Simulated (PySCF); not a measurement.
# C7H6N2 (SMILES Cc1cccc(C#N)n1): what the fields show

Input file:

```
{"job": {"kind": "nmr", "xc": "PBE0", "basis": "pcSseg-1"}, "charge": 0, "multiplicity": 1}
C     -2.228438    -0.853815     0.011190
C     -0.867213    -0.236841     0.020564
C     -0.692626     1.130278     0.253569
C      0.586224     1.656045     0.252276
C      1.660462     0.811565     0.019326
C      1.385089    -0.537437    -0.202150
C      2.463723    -1.433156    -0.442685
N      3.364904    -2.114673    -0.630932
N      0.154494    -1.043891    -0.201114
H     -2.846255    -0.391222    -0.756916
H     -2.716998    -0.702522     0.972475
H     -2.143286    -1.918048    -0.186769
H     -1.551140     1.759919     0.431042
H      0.749837     2.708891     0.430271
H      2.676811     1.172897     0.007941
```

Command:

```sh
OMP_NUM_THREADS=1 python probes_run.py task.json out
```

Geometry: GFN2-xTB.

The calculation used PySCF, PBE0/pcSseg-1, SCF density, gas phase, non-relativistic.

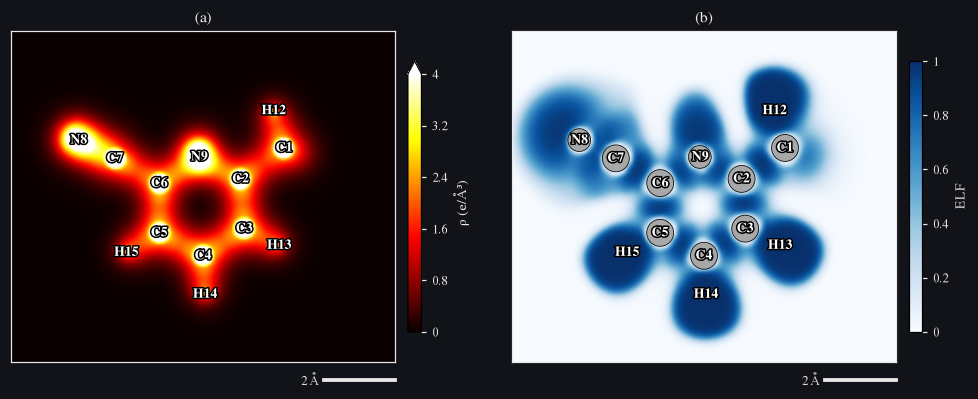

Figure 1. (a) electron density; (b) ELF on the plane of atoms C2, C3 and C4. Grey discs cover the atomic cores in the ELF map.

**Read the bonding off the picture.**

- Atoms in the plane: C, N and H.
- C–N (1.15 Å): ρ at the midpoint is about 3.6 e/Å³; the ELF peaks at about 0.85 between the atoms; a short, multiple covalent bond.
- C–C (1.38 Å): the density is about 2.1 e/Å³ at the midpoint; the ELF peaks at about 0.95 between the atoms: a covalent bond.
- C–H (1.08 Å): ρ at the midpoint is about 2.1 e/Å³; the ELF climbs to about 1 towards the hydrogen, as it does in any bond to H: a covalent bond by its length.
- C–N (1.32 Å): the density is about 2.5 e/Å³ at the midpoint; the ELF peaks at about 0.90 between the atoms: localised, covalent bonding.
- C–C (1.49 Å): ρ is about 1.8 e/Å³ halfway; the ELF peaks at about 0.95 between the atoms (a shared electron pair).
- The ELF also peaks beside N9 and N8, away from the bonds: lone-pair regions.

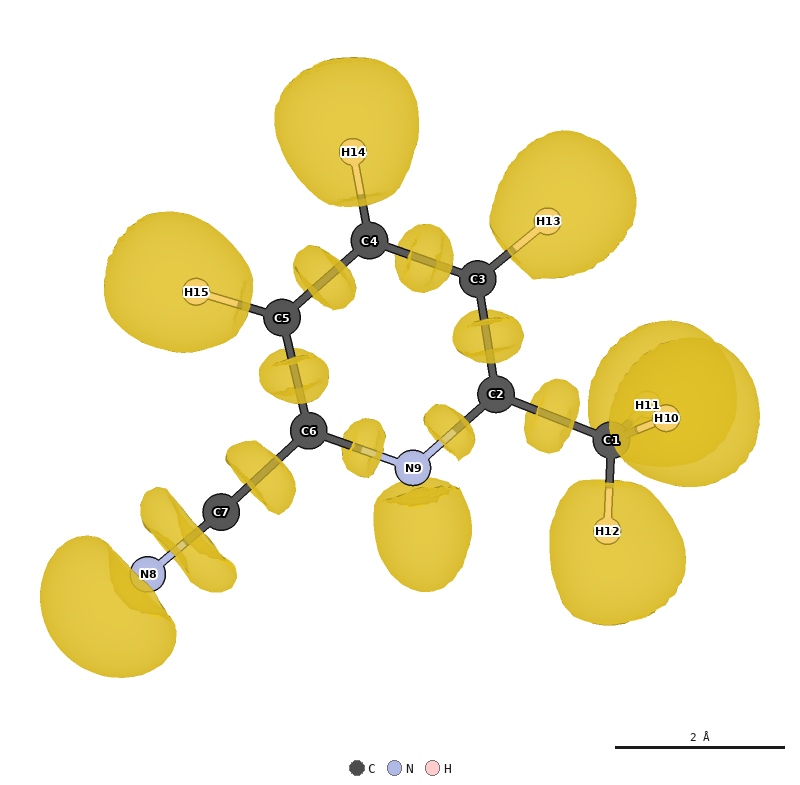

Figure 2. Isosurface of the electron localisation function at 0.8 (yellow), seen across its widest extent. Only the valence region is drawn (cores and ρ < 0.01 e/Å³ removed).

**Where are the electrons localised?**

The ELF exceeds this value in six regions between bonded C–C atoms (shared pairs), three regions between bonded C–N atoms (shared pairs), six regions around hydrogen nuclei and two lobes on N, pointing away from the bonds (lone pairs).

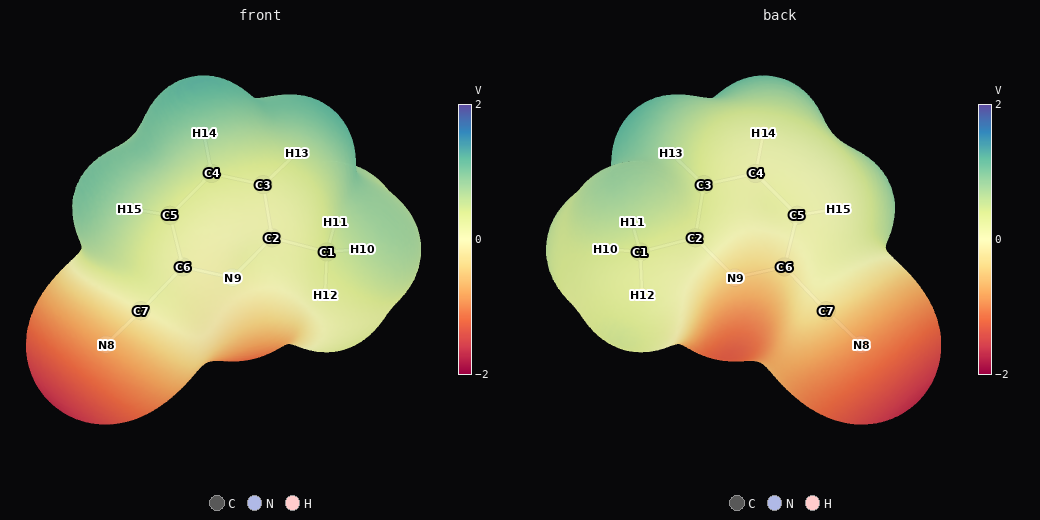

Figure 3. The electrostatic potential painted on the density surface at 0.001 e/bohr³, seen from the front and from behind; the colour scale runs from red (negative) to blue (positive).

**Where is the surface potential most negative and most positive?**

The most negative region (about −1.7 V) lies over N8, the most positive (about +1.2 V) over H13 and H14. N8 is a likely acceptor of a hydrogen bond.

**What dipole moment does the calculation give?**

Its dipole moment is 5.86 D.

The PBE0/pcSseg-1 NMR shielding run behind this (15 atoms in its input) took 27 s on one thread of Arm Neoverse V2, with a peak memory of 0.82 GiB. The host was shared, so the time is rough.
